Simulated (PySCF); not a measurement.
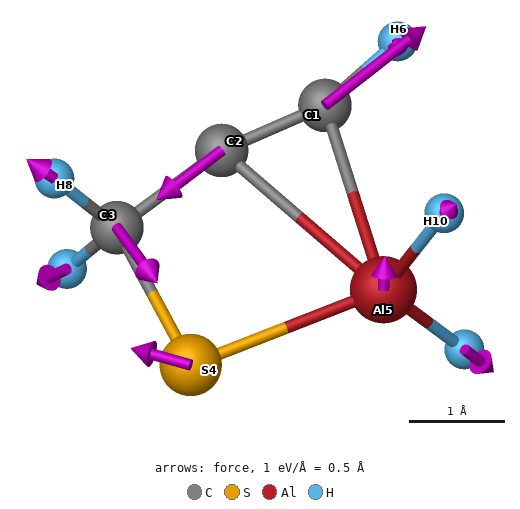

Starting geometry of C3H5AlS with the computed forces as purple arrows. A ball-and-stick model, seen at a tilt.

The start comes from GFN2-xTB. Its atoms were then displaced at random by about 0.01 Å.

The calculation used PBE0-D3(BJ)/def2-SVP geometry optimisation, gas phase in PySCF 2.14.0, density-fitted response routines. 

### What follows when this structure is relaxed?

It isn't relaxed: the largest force vector, on a C atom, is 2.86 eV/Å. The final displacements follow the starting forces only in part (cosine between the two patterns 0.44). Over 10 geometry steps the energy falls by 0.246 eV. An H atom moves most after the best rigid fit: 0.10 Å. By element the largest moves are H 0.10 Å, S 0.09 Å, C 0.07 Å, Al 0.06 Å. Some distances before and after: Al–S 2.203 → 2.285 Å, C–S 1.924 → 1.845 Å, Al–H 1.521 → 1.590 Å, Al–C 2.491 → 2.427 Å. Bond angles that change, for instance: C–C–H 159.5° → 172.3°, Al–C–H 120.2° → 111.5°, C–C–C 165.5° → 170.4°.

Timing: the PBE0-D3(BJ)/def2-SVP geometry optimisation behind this (10 atoms in its input) needed 44 s (wall time) on one thread of Arm Neoverse V1, with a peak memory of 0.42 GiB. The host was shared, so the time is rough.
